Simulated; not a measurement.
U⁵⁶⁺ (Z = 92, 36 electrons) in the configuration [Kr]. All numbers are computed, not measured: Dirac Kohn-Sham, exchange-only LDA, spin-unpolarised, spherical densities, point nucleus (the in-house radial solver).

```
Z 92
configuration [Kr]
relativity Dirac
functional lda,
spin unpolarised
j_filling energy
nucleus point
c 137.035999084
```

Wanted: the radial probability densities P² (large components) of 4p1/2 and 3p1/2.

3p1/2: outer maximum at 0.126 bohr, ⟨r⟩ = 0.136 bohr, 1 node, eigenvalue −8125 eV; 4p1/2: outer maximum at 0.282 bohr, ⟨r⟩ = 0.286 bohr, 2 nodes, eigenvalue −3876 eV.

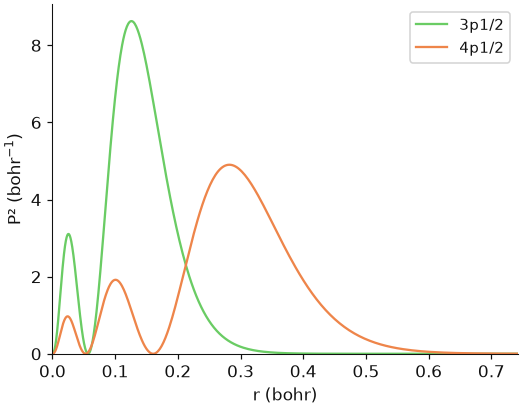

The run behind this took 0.09 s of wall time on one thread (processor not recorded).
